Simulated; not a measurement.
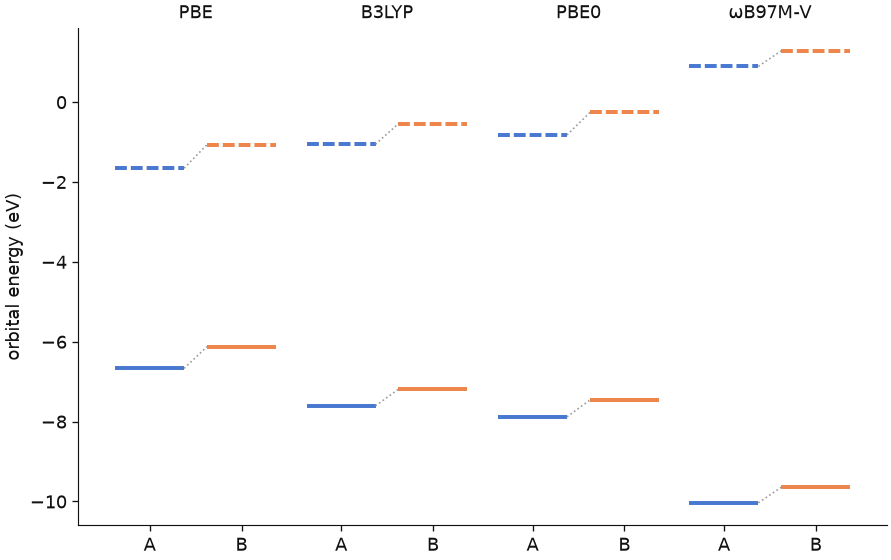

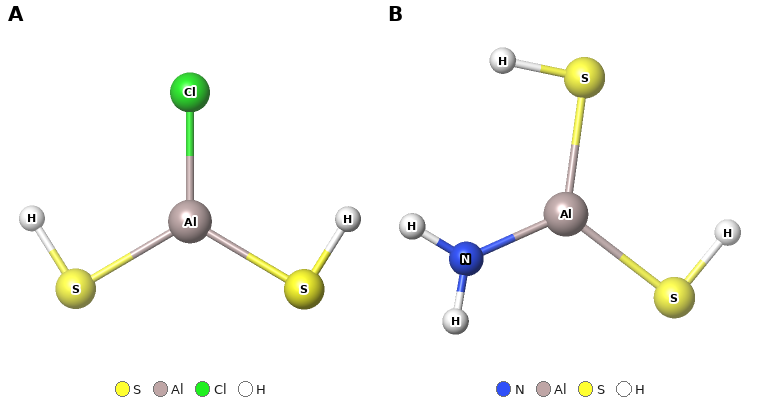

One change: A, AlH₂S₂Cl (SMILES [SH][Al]([SH])[Cl]), becomes B, AlNH₄S₂ (SMILES [NH2][Al]([SH])[SH]). Cl on Al is replaced by NH₂. HOMO (solid) and LUMO (dashed) computed in def2-TZVPP at PBE0-D4/def2-TZVP geometries, both minima by their frequencies, gas phase. Empty levels above zero depend strongly on the basis.

Question: What does the change do to HOMO and LUMO?

Answer: PBE: the HOMO rises by 0.55 eV, the LUMO rises by 0.59 eV, and the separation goes from 5.01 to 5.06 eV. B3LYP: the HOMO rises by 0.42 eV, the LUMO rises by 0.52 eV, and the separation goes from 6.55 to 6.65 eV. PBE0: the HOMO rises by 0.42 eV, the LUMO rises by 0.57 eV, and the separation goes from 7.06 to 7.20 eV. ωB97M-V: the HOMO rises by 0.39 eV, the LUMO rises by 0.39 eV, and the separation goes from 10.93 to 10.93 eV.

Question: Do the functionals agree on the effect?

Answer: They agree on the direction for both levels; the HOMO shift lies between 0.39 and 0.55 eV and the LUMO shift between 0.39 and 0.59 eV, while the separations themselves differ by up to 5.9 eV between functionals.
